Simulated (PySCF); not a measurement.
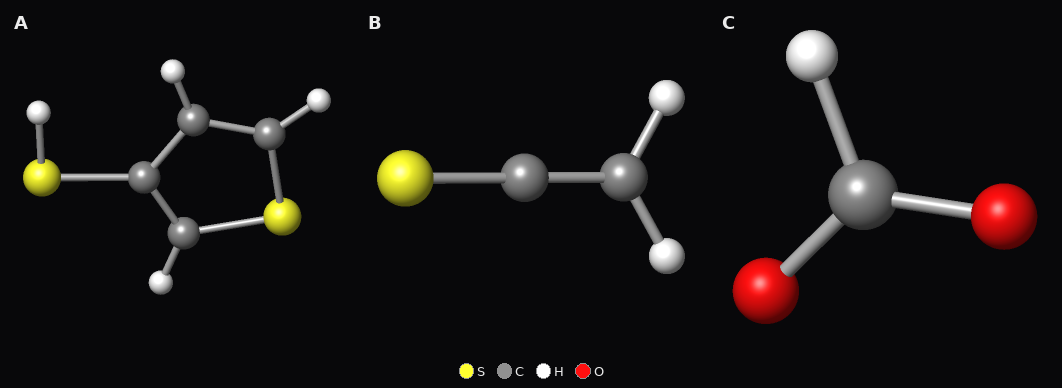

Figure drawn from computed geometries.

> Match each picture to its SMILES.
(1) Sc1ccsc1
(2) C=C=S
(3) O=C[O-]

A is (1), B is (2), C is (3).

Cost: 3 timed runs behind this (inputs of 4 to 10 atoms) took 2 to 12 s of wall time each, on one thread (processor not recorded).
